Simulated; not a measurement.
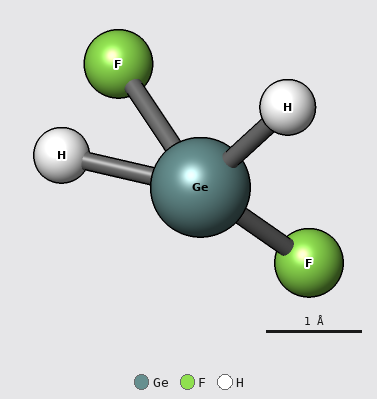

Figure 1. The input geometry (ball-and-stick view, seen at a tilt). Sticks mark near contacts.

## Molecular dynamics, with input and output: GeH2F2 (part 1 of 5)

The run: molecular dynamics of GeH2F2. Method and program: RKS BHLYP/def2-SVP.

It belongs to a series of runs on one base structure; here: dynamics from the highest image of the converged band.

## The input
```yaml
crystal:
  periodic: [false, false, false]
  atoms:
    - { symbol: Ge, position_ang: [0.235672, 0.081723, -0.332486] }
    - { symbol: F, position_ang: [0.941902, -0.012279, 1.513873] }
    - { symbol: H, position_ang: [1.651835, -0.069074, 0.454537] }
    - { symbol: H, position_ang: [-0.807414, 1.214643, -0.309456] }
    - { symbol: F, position_ang: [-0.767295, -1.321113, -0.438566] }
basis:
  gaussian: { orbitals: def2-SVP }
hamiltonian:
  xc: { name: BHLYP }
md:
  timestep: 0.5
  n_steps: 200
  ensemble: nve
  temperature: 100.0
  initial_velocities: maxwell_boltzmann
  seed: 11199
```

Machine: 1 thread of Arm Neoverse V1, 24 GiB of memory available, shared host.

Launched with:
```bash
dft run input.yaml --threads 1 --pin off --max-ram 2048MiB --backend cpu --events-out ev --progress --plain --runs-dir out
```

## The program's output
```
Engine: dft, aarch64-unknown-linux-gnu
Functional definition: BHLYP
  parameter a = 0.5
  exchange = (1 - a)*b88_x + a*exact_x
  correlation = lyp_c
730 factors; integrals over basis functions are off by at most 3.3e-4 eV
mean field evaluation 1: about -61966.1103 eV, gradient 4.2e1 eV
mean field evaluation 2: about -61962.6672 eV, gradient 6.4e1 eV
mean field evaluation 4: about -61969.1707 eV, gradient 2.6e0 eV
mean field evaluation 8: about -61969.2011 eV, gradient 5.8e-2 eV
mean field evaluation 16: about -61969.2011 eV, gradient 6.3e-5 eV
mean field -61969.20112641 eV, -2277.3261371625 hartree, gradient 6.3e-5 eV, S^2 0.000000; 0 other end points of the search recorded, 0 dependent functions left out
the calculation of the forces begins
reference -61969.20125290 eV, -2277.3261418109 hartree; 26, 26 occupied and 44, 44 virtual orbitals, 730 factors
md step     0: t =     0.00 fs  T =   100.0 K  F+E_penalty+E_count = -61969.20112641 eV  E_kin = 0.038778 eV  conserved = -61969.16234841 eV  (26 SCF iters)
these checks for a lower state are left out or cut short: starts, cluster_reference, orbital_swaps, neighbouring_geometries, increment
730 factors; integrals over basis functions are off by at most 3.3e-4 eV
mean field -61969.20097060 eV, -2277.3261314365 hartree, gradient 1.2e-5 eV, S^2 0.000000; 0 other end points of the search recorded, 0 dependent functions left out
the calculation of the forces begins
reference -61969.20109714 eV, -2277.3261360868 hartree; 26, 26 occupied and 44, 44 virtual orbitals, 730 factors
md step     1: t =     0.50 fs  T =    99.6 K  F+E_penalty+E_count = -61969.20097060 eV  E_kin = 0.038625 eV  conserved = -61969.16234538 eV  (26 SCF iters)
[... from here on the SCF iterations and repeated set-up lines of each step are left out, up to the last step ...]
md step     2: t =     1.00 fs  T =    98.1 K  F+E_penalty+E_count = -61969.20038424 eV  E_kin = 0.038048 eV  conserved = -61969.16233611 eV  (26 SCF iters)
md step     3: t =     1.50 fs  T =    95.9 K  F+E_penalty+E_count = -61969.19951265 eV  E_kin = 0.037191 eV  conserved = -61969.16232172 eV  (26 SCF iters)
md step     4: t =     2.00 fs  T =    93.6 K  F+E_penalty+E_count = -61969.19858371 eV  E_kin = 0.036280 eV  conserved = -61969.16230329 eV  (26 SCF iters)
md step     5: t =     2.50 fs  T =    91.8 K  F+E_penalty+E_count = -61969.19789198 eV  E_kin = 0.035610 eV  conserved = -61969.16228154 eV  (26 SCF iters)
md step     6: t =     3.00 fs  T =    91.6 K  F+E_penalty+E_count = -61969.19778421 eV  E_kin = 0.035527 eV  conserved = -61969.16225732 eV  (26 SCF iters)
md step     7: t =     3.50 fs  T =    93.9 K  F+E_penalty+E_count = -61969.19864753 eV  E_kin = 0.036417 eV  conserved = -61969.16223085 eV  (26 SCF iters)
md step     8: t =     4.00 fs  T =    99.8 K  F+E_penalty+E_count = -61969.20090555 eV  E_kin = 0.038704 eV  conserved = -61969.16220181 eV  (27 SCF iters)
md step     9: t =     4.50 fs  T =   110.5 K  F+E_penalty+E_count = -61969.20502398 eV  E_kin = 0.042855 eV  conserved = -61969.16216906 eV  (27 SCF iters)
md step    10: t =     5.00 fs  T =   127.4 K  F+E_penalty+E_count = -61969.21152842 eV  E_kin = 0.049398 eV  conserved = -61969.16213086 eV  (34 SCF iters)
md step    11: t =     5.50 fs  T =   152.0 K  F+E_penalty+E_count = -61969.22103419 eV  E_kin = 0.058949 eV  conserved = -61969.16208480 eV  (34 SCF iters)
md step    12: t =     6.00 fs  T =   186.3 K  F+E_penalty+E_count = -61969.23428669 eV  E_kin = 0.072258 eV  conserved = -61969.16202851 eV  (33 SCF iters)
md step    13: t =     6.50 fs  T =   232.7 K  F+E_penalty+E_count = -61969.25220367 eV  E_kin = 0.090242 eV  conserved = -61969.16196117 eV  (33 SCF iters)
md step    14: t =     7.00 fs  T =   294.0 K  F+E_penalty+E_count = -61969.27589867 eV  E_kin = 0.114012 eV  conserved = -61969.16188641 eV  (32 SCF iters)
md step    15: t =     7.50 fs  T =   373.5 K  F+E_penalty+E_count = -61969.30664172 eV  E_kin = 0.144824 eV  conserved = -61969.16181801 eV  (32 SCF iters)
md step    16: t =     8.00 fs  T =   474.2 K  F+E_penalty+E_count = -61969.34567446 eV  E_kin = 0.183882 eV  conserved = -61969.16179218 eV  (32 SCF iters)
md step    17: t =     8.50 fs  T =   597.9 K  F+E_penalty+E_count = -61969.39372518 eV  E_kin = 0.231845 eV  conserved = -61969.16188053 eV  (26 SCF iters)
md step    18: t =     9.00 fs  T =   742.2 K  F+E_penalty+E_count = -61969.45002473 eV  E_kin = 0.287819 eV  conserved = -61969.16220606 eV  (32 SCF iters)
md step    19: t =     9.50 fs  T =   896.7 K  F+E_penalty+E_count = -61969.51066564 eV  E_kin = 0.347739 eV  conserved = -61969.16292644 eV  (32 SCF iters)
md step    20: t =    10.00 fs  T =  1038.1 K  F+E_penalty+E_count = -61969.56666765 eV  E_kin = 0.402556 eV  conserved = -61969.16411161 eV  (32 SCF iters)
md step    21: t =    10.50 fs  T =  1130.2 K  F+E_penalty+E_count = -61969.60367907 eV  E_kin = 0.438252 eV  conserved = -61969.16542746 eV  (32 SCF iters)
md step    22: t =    11.00 fs  T =  1139.8 K  F+E_penalty+E_count = -61969.60777723 eV  E_kin = 0.442003 eV  conserved = -61969.16577458 eV  (31 SCF iters)
md step    23: t =    11.50 fs  T =  1076.7 K  F+E_penalty+E_count = -61969.58131804 eV  E_kin = 0.417523 eV  conserved = -61969.16379533 eV  (32 SCF iters)
md step    24: t =    12.00 fs  T =  1029.3 K  F+E_penalty+E_count = -61969.55932471 eV  E_kin = 0.399141 eV  conserved = -61969.16018404 eV  (32 SCF iters)
md step    25: t =    12.50 fs  T =  1125.4 K  F+E_penalty+E_count = -61969.59524059 eV  E_kin = 0.436400 eV  conserved = -61969.15884039 eV  (33 SCF iters)
md step    26: t =    13.00 fs  T =  1405.2 K  F+E_penalty+E_count = -61969.70693822 eV  E_kin = 0.544889 eV  conserved = -61969.16204884 eV  (32 SCF iters)
md step    27: t =    13.50 fs  T =  1757.0 K  F+E_penalty+E_count = -61969.84791191 eV  E_kin = 0.681327 eV  conserved = -61969.16658480 eV  (31 SCF iters)
md step    28: t =    14.00 fs  T =  2017.3 K  F+E_penalty+E_count = -61969.95086760 eV  E_kin = 0.782279 eV  conserved = -61969.16858909 eV  (31 SCF iters)
md step    29: t =    14.50 fs  T =  2101.1 K  F+E_penalty+E_count = -61969.98253070 eV  E_kin = 0.814775 eV  conserved = -61969.16775580 eV  (30 SCF iters)
md step    30: t =    15.00 fs  T =  2027.4 K  F+E_penalty+E_count = -61969.95183927 eV  E_kin = 0.786170 eV  conserved = -61969.16566927 eV  (31 SCF iters)
md step    31: t =    15.50 fs  T =  1870.2 K  F+E_penalty+E_count = -61969.88880088 eV  E_kin = 0.725214 eV  conserved = -61969.16358702 eV  (31 SCF iters)
md step    32: t =    16.00 fs  T =  1710.5 K  F+E_penalty+E_count = -61969.82530774 eV  E_kin = 0.663301 eV  conserved = -61969.16200688 eV  (31 SCF iters)
md step    33: t =    16.50 fs  T =  1612.9 K  F+E_penalty+E_count = -61969.78646527 eV  E_kin = 0.625456 eV  conserved = -61969.16100971 eV  (32 SCF iters)
md step    34: t =    17.00 fs  T =  1619.2 K  F+E_penalty+E_count = -61969.78846752 eV  E_kin = 0.627885 eV  conserved = -61969.16058217 eV  (27 SCF iters)
md step    35: t =    17.50 fs  T =  1747.2 K  F+E_penalty+E_count = -61969.83832011 eV  E_kin = 0.677547 eV  conserved = -61969.16077289 eV  (32 SCF iters)
md step    36: t =    18.00 fs  T =  1988.7 K  F+E_penalty+E_count = -61969.93292204 eV  E_kin = 0.771185 eV  conserved = -61969.16173690 eV  (32 SCF iters)
md step    37: t =    18.50 fs  T =  2303.4 K  F+E_penalty+E_count = -61970.05686165 eV  E_kin = 0.893198 eV  conserved = -61969.16366372 eV  (32 SCF iters)
md step    38: t =    19.00 fs  T =  2614.1 K  F+E_penalty+E_count = -61970.18018695 eV  E_kin = 1.013692 eV  conserved = -61969.16649530 eV  (32 SCF iters)
md step    39: t =    19.50 fs  T =  2814.7 K  F+E_penalty+E_count = -61970.26075765 eV  E_kin = 1.091485 eV  conserved = -61969.16927307 eV  (32 SCF iters)
md step    40: t =    20.00 fs  T =  2813.9 K  F+E_penalty+E_count = -61970.26065737 eV  E_kin = 1.091166 eV  conserved = -61969.16949166 eV  (32 SCF iters)
md step    41: t =    20.50 fs  T =  2625.9 K  F+E_penalty+E_count = -61970.18300917 eV  E_kin = 1.018287 eV  conserved = -61969.16472220 eV  (32 SCF iters)
md step    42: t =    21.00 fs  T =  2430.9 K  F+E_penalty+E_count = -61970.10071183 eV  E_kin = 0.942644 eV  conserved = -61969.15806820 eV  (32 SCF iters)
md step    43: t =    21.50 fs  T =  2446.9 K  F+E_penalty+E_count = -61970.10662581 eV  E_kin = 0.948846 eV  conserved = -61969.15778020 eV  (32 SCF iters)
md step    44: t =    22.00 fs  T =  2682.6 K  F+E_penalty+E_count = -61970.20453315 eV  E_kin = 1.040264 eV  conserved = -61969.16426909 eV  (32 SCF iters)
md step    45: t =    22.50 fs  T =  2925.9 K  F+E_penalty+E_count = -61970.30397480 eV  E_kin = 1.134619 eV  conserved = -61969.16935609 eV  (32 SCF iters)
md step    46: t =    23.00 fs  T =  2987.5 K  F+E_penalty+E_count = -61970.32793185 eV  E_kin = 1.158512 eV  conserved = -61969.16942021 eV  (32 SCF iters)
md step    47: t =    23.50 fs  T =  2843.6 K  F+E_penalty+E_count = -61970.26940819 eV  E_kin = 1.102707 eV  conserved = -61969.16670092 eV  (31 SCF iters)
md step    48: t =    24.00 fs  T =  2584.1 K  F+E_penalty+E_count = -61970.16582087 eV  E_kin = 1.002044 eV  conserved = -61969.16377662 eV  (31 SCF iters)
md step    49: t =    24.50 fs  T =  2320.0 K  F+E_penalty+E_count = -61970.06131962 eV  E_kin = 0.899631 eV  conserved = -61969.16168856 eV  (32 SCF iters)
md step    50: t =    25.00 fs  T =  2136.4 K  F+E_penalty+E_count = -61969.98898629 eV  E_kin = 0.828440 eV  conserved = -61969.16054624 eV  (32 SCF iters)
md step    51: t =    25.50 fs  T =  2081.7 K  F+E_penalty+E_count = -61969.96746256 eV  E_kin = 0.807238 eV  conserved = -61969.16022436 eV  (27 SCF iters)
md step    52: t =    26.00 fs  T =  2169.7 K  F+E_penalty+E_count = -61970.00203177 eV  E_kin = 0.841352 eV  conserved = -61969.16067998 eV  (32 SCF iters)
md step    53: t =    26.50 fs  T =  2380.4 K  F+E_penalty+E_count = -61970.08508381 eV  E_kin = 0.923059 eV  conserved = -61969.16202494 eV  (32 SCF iters)
md step    54: t =    27.00 fs  T =  2657.0 K  F+E_penalty+E_count = -61970.19473904 eV  E_kin = 1.030316 eV  conserved = -61969.16442295 eV  (32 SCF iters)
md step    55: t =    27.50 fs  T =  2903.2 K  F+E_penalty+E_count = -61970.29346062 eV  E_kin = 1.125784 eV  conserved = -61969.16767704 eV  (32 SCF iters)
md step    56: t =    28.00 fs  T =  2998.9 K  F+E_penalty+E_count = -61970.33327958 eV  E_kin = 1.162930 eV  conserved = -61969.17034967 eV  (32 SCF iters)
md step    57: t =    28.50 fs  T =  2864.2 K  F+E_penalty+E_count = -61970.27990972 eV  E_kin = 1.110666 eV  conserved = -61969.16924337 eV  (32 SCF iters)
md step    58: t =    29.00 fs  T =  2567.8 K  F+E_penalty+E_count = -61970.15826611 eV  E_kin = 0.995732 eV  conserved = -61969.16253399 eV  (32 SCF iters)
md step    59: t =    29.50 fs  T =  2354.6 K  F+E_penalty+E_count = -61970.06930506 eV  E_kin = 0.913054 eV  conserved = -61969.15625124 eV  (32 SCF iters)
md step    60: t =    30.00 fs  T =  2428.4 K  F+E_penalty+E_count = -61970.10063490 eV  E_kin = 0.941690 eV  conserved = -61969.15894462 eV  (31 SCF iters)
md step    61: t =    30.50 fs  T =  2703.9 K  F+E_penalty+E_count = -61970.21520552 eV  E_kin = 1.048502 eV  conserved = -61969.16670359 eV  (32 SCF iters)
md step    62: t =    31.00 fs  T =  2916.0 K  F+E_penalty+E_count = -61970.30121067 eV  E_kin = 1.130776 eV  conserved = -61969.17043428 eV  (32 SCF iters)
md step    63: t =    31.50 fs  T =  2907.6 K  F+E_penalty+E_count = -61970.29648553 eV  E_kin = 1.127511 eV  conserved = -61969.16897452 eV  (32 SCF iters)
md step    64: t =    32.00 fs  T =  2706.0 K  F+E_penalty+E_count = -61970.21498553 eV  E_kin = 1.049335 eV  conserved = -61969.16565007 eV  (32 SCF iters)
md step    65: t =    32.50 fs  T =  2426.3 K  F+E_penalty+E_count = -61970.10362833 eV  E_kin = 0.940871 eV  conserved = -61969.16275727 eV  (33 SCF iters)
md step    66: t =    33.00 fs  T =  2180.9 K  F+E_penalty+E_count = -61970.00662690 eV  E_kin = 0.845698 eV  conserved = -61969.16092923 eV  (33 SCF iters)
md step    67: t =    33.50 fs  T =  2045.3 K  F+E_penalty+E_count = -61969.95322425 eV  E_kin = 0.793126 eV  conserved = -61969.16009822 eV  (34 SCF iters)
md step    68: t =    34.00 fs  T =  2055.1 K  F+E_penalty+E_count = -61969.95706542 eV  E_kin = 0.796935 eV  conserved = -61969.16013084 eV  (27 SCF iters)
md step    69: t =    34.50 fs  T =  2208.8 K  F+E_penalty+E_count = -61970.01759247 eV  E_kin = 0.856545 eV  conserved = -61969.16104791 eV  (34 SCF iters)
md step    70: t =    35.00 fs  T =  2467.3 K  F+E_penalty+E_count = -61970.11976876 eV  E_kin = 0.956756 eV  conserved = -61969.16301263 eV  (33 SCF iters)
md step    71: t =    35.50 fs  T =  2749.6 K  F+E_penalty+E_count = -61970.23232565 eV  E_kin = 1.066252 eV  conserved = -61969.16607372 eV  (32 SCF iters)
md step    72: t =    36.00 fs  T =  2938.3 K  F+E_penalty+E_count = -61970.30887387 eV  E_kin = 1.139428 eV  conserved = -61969.16944587 eV  (32 SCF iters)
md step    73: t =    36.50 fs  T =  2919.6 K  F+E_penalty+E_count = -61970.30267419 eV  E_kin = 1.132159 eV  conserved = -61969.17051542 eV  (32 SCF iters)
md step    74: t =    37.00 fs  T =  2683.7 K  F+E_penalty+E_count = -61970.20661526 eV  E_kin = 1.040686 eV  conserved = -61969.16592928 eV  (32 SCF iters)
md step    75: t =    37.50 fs  T =  2417.0 K  F+E_penalty+E_count = -61970.09521660 eV  E_kin = 0.937260 eV  conserved = -61969.15795661 eV  (33 SCF iters)
md step    76: t =    38.00 fs  T =  2387.9 K  F+E_penalty+E_count = -61970.08248192 eV  E_kin = 0.925970 eV  conserved = -61969.15651224 eV  (32 SCF iters)
md step    77: t =    38.50 fs  T =  2641.8 K  F+E_penalty+E_count = -61970.18821259 eV  E_kin = 1.024450 eV  conserved = -61969.16376243 eV  (33 SCF iters)
md step    78: t =    39.00 fs  T =  2941.1 K  F+E_penalty+E_count = -61970.31050281 eV  E_kin = 1.140492 eV  conserved = -61969.17001084 eV  (32 SCF iters)
md step    79: t =    39.50 fs  T =  3050.4 K  F+E_penalty+E_count = -61970.35317971 eV  E_kin = 1.182887 eV  conserved = -61969.17029264 eV  (32 SCF iters)
md step    80: t =    40.00 fs  T =  2928.7 K  F+E_penalty+E_count = -61970.30289953 eV  E_kin = 1.135695 eV  conserved = -61969.16720460 eV  (33 SCF iters)
md step    81: t =    40.50 fs  T =  2673.8 K  F+E_penalty+E_count = -61970.20071436 eV  E_kin = 1.036828 eV  conserved = -61969.16388648 eV  (33 SCF iters)
md step    82: t =    41.00 fs  T =  2410.1 K  F+E_penalty+E_count = -61970.09613946 eV  E_kin = 0.934575 eV  conserved = -61969.16156416 eV  (33 SCF iters)
md step    83: t =    41.50 fs  T =  2231.9 K  F+E_penalty+E_count = -61970.02580697 eV  E_kin = 0.865471 eV  conserved = -61969.16033604 eV  (34 SCF iters)
md step    84: t =    42.00 fs  T =  2191.2 K  F+E_penalty+E_count = -61970.00976047 eV  E_kin = 0.849722 eV  conserved = -61969.16003807 eV  (33 SCF iters)
md step    85: t =    42.50 fs  T =  2301.1 K  F+E_penalty+E_count = -61970.05294536 eV  E_kin = 0.892336 eV  conserved = -61969.16060943 eV  (27 SCF iters)
md step    86: t =    43.00 fs  T =  2536.9 K  F+E_penalty+E_count = -61970.14592336 eV  E_kin = 0.983765 eV  conserved = -61969.16215856 eV  (33 SCF iters)
md step    87: t =    43.50 fs  T =  2833.6 K  F+E_penalty+E_count = -61970.26364230 eV  E_kin = 1.098830 eV  conserved = -61969.16481182 eV  (33 SCF iters)
md step    88: t =    44.00 fs  T =  3085.9 K  F+E_penalty+E_count = -61970.36482917 eV  E_kin = 1.196631 eV  conserved = -61969.16819826 eV  (33 SCF iters)
md step    89: t =    44.50 fs  T =  3170.8 K  F+E_penalty+E_count = -61970.40006891 eV  E_kin = 1.229581 eV  conserved = -61969.17048783 eV  (33 SCF iters)
md step    90: t =    45.00 fs  T =  3025.2 K  F+E_penalty+E_count = -61970.34137044 eV  E_kin = 1.173099 eV  conserved = -61969.16827107 eV  (32 SCF iters)
md step    91: t =    45.50 fs  T =  2754.3 K  F+E_penalty+E_count = -61970.22892649 eV  E_kin = 1.068063 eV  conserved = -61969.16086337 eV  (33 SCF iters)
md step    92: t =    46.00 fs  T =  2617.1 K  F+E_penalty+E_count = -61970.17086190 eV  E_kin = 1.014843 eV  conserved = -61969.15601882 eV  (32 SCF iters)
md step    93: t =    46.50 fs  T =  2767.2 K  F+E_penalty+E_count = -61970.23369679 eV  E_kin = 1.073054 eV  conserved = -61969.16064266 eV  (33 SCF iters)
md step    94: t =    47.00 fs  T =  3057.8 K  F+E_penalty+E_count = -61970.35395806 eV  E_kin = 1.185756 eV  conserved = -61969.16820197 eV  (33 SCF iters)
md step    95: t =    47.50 fs  T =  3226.5 K  F+E_penalty+E_count = -61970.42185437 eV  E_kin = 1.251181 eV  conserved = -61969.17067313 eV  (32 SCF iters)
md step    96: t =    48.00 fs  T =  3159.8 K  F+E_penalty+E_count = -61970.39381306 eV  E_kin = 1.225314 eV  conserved = -61969.16849878 eV  (33 SCF iters)
md step    97: t =    48.50 fs  T =  2916.7 K  F+E_penalty+E_count = -61970.29614929 eV  E_kin = 1.131045 eV  conserved = -61969.16510392 eV  (33 SCF iters)
md step    98: t =    49.00 fs  T =  2620.1 K  F+E_penalty+E_count = -61970.17839626 eV  E_kin = 1.016005 eV  conserved = -61969.16239145 eV  (33 SCF iters)
md step    99: t =    49.50 fs  T =  2377.6 K  F+E_penalty+E_count = -61970.08277263 eV  E_kin = 0.922003 eV  conserved = -61969.16077000 eV  (33 SCF iters)
md step   100: t =    50.00 fs  T =  2257.5 K  F+E_penalty+E_count = -61970.03554019 eV  E_kin = 0.875423 eV  conserved = -61969.16011675 eV  (33 SCF iters)
md step   101: t =    50.50 fs  T =  2287.9 K  F+E_penalty+E_count = -61970.04752376 eV  E_kin = 0.887215 eV  conserved = -61969.16030899 eV  (33 SCF iters)
md step   102: t =    51.00 fs  T =  2460.5 K  F+E_penalty+E_count = -61970.11552266 eV  E_kin = 0.954138 eV  conserved = -61969.16138463 eV  (27 SCF iters)
md step   103: t =    51.50 fs  T =  2729.3 K  F+E_penalty+E_count = -61970.22186795 eV  E_kin = 1.058373 eV  conserved = -61969.16349477 eV  (32 SCF iters)
md step   104: t =    52.00 fs  T =  3007.7 K  F+E_penalty+E_count = -61970.33292621 eV  E_kin = 1.166327 eV  conserved = -61969.16659950 eV  (31 SCF iters)
md step   105: t =    52.50 fs  T =  3176.6 K  F+E_penalty+E_count = -61970.40153723 eV  E_kin = 1.231820 eV  conserved = -61969.16971728 eV  (33 SCF iters)
md step   106: t =    53.00 fs  T =  3131.3 K  F+E_penalty+E_count = -61970.38435889 eV  E_kin = 1.214256 eV  conserved = -61969.17010306 eV  (33 SCF iters)
md step   107: t =    53.50 fs  T =  2882.6 K  F+E_penalty+E_count = -61970.28272369 eV  E_kin = 1.117810 eV  conserved = -61969.16491382 eV  (33 SCF iters)
md step   108: t =    54.00 fs  T =  2627.7 K  F+E_penalty+E_count = -61970.17652625 eV  E_kin = 1.018988 eV  conserved = -61969.15753811 eV  (33 SCF iters)
md step   109: t =    54.50 fs  T =  2608.7 K  F+E_penalty+E_count = -61970.16897584 eV  E_kin = 1.011609 eV  conserved = -61969.15736679 eV  (31 SCF iters)
md step   110: t =    55.00 fs  T =  2831.1 K  F+E_penalty+E_count = -61970.26245211 eV  E_kin = 1.097837 eV  conserved = -61969.16461546 eV  (31 SCF iters)
md step   111: t =    55.50 fs  T =  3057.8 K  F+E_penalty+E_count = -61970.35568197 eV  E_kin = 1.185751 eV  conserved = -61969.16993082 eV  (32 SCF iters)
md step   112: t =    56.00 fs  T =  3087.7 K  F+E_penalty+E_count = -61970.36700627 eV  E_kin = 1.197333 eV  conserved = -61969.16967308 eV  (33 SCF iters)
md step   113: t =    56.50 fs  T =  2904.6 K  F+E_penalty+E_count = -61970.29294274 eV  E_kin = 1.126340 eV  conserved = -61969.16660280 eV  (33 SCF iters)
md step   114: t =    57.00 fs  T =  2610.4 K  F+E_penalty+E_count = -61970.17576600 eV  E_kin = 1.012259 eV  conserved = -61969.16350713 eV  (31 SCF iters)
```

Run time: the BHLYP/def2-SVP dynamics run behind this (5 atoms in its input) took 7.9 min on one thread of Arm Neoverse V1. The machine was shared with other jobs. The program was a development build.
